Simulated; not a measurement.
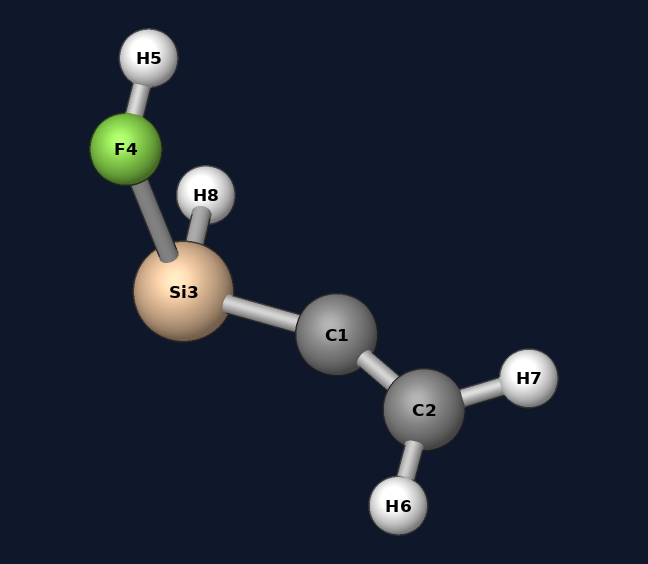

The questions are on Mulliken charges. Charge +1, singlet. Computed geometry: PBE0-D4/def2-TZVP optimisation. No frequency run is at hand to confirm it as a minimum. Method: RKS PBE0-D4/def2-TZVP.

Give the Mulliken charges atom by atom.

| atom | value (e) |
| --- | --- |
| C1 | −0.04 |
| C2 | −0.16 |
| Si3 | 0.37 |
| F4 | −0.24 |
| H5 | 0.48 |
| H6 | 0.24 |
| H7 | 0.23 |
| H8 | 0.12 |

Mulliken values depend strongly on the basis set and can even reverse the polarity of a bond.

Cost: the PBE0-D4/def2-TZVP run behind this (8 atoms in its input) needed 2.3 min of wall time on 2 threads of AMD EPYC 7B13. The host was shared, so the time is rough. The program was a development build.
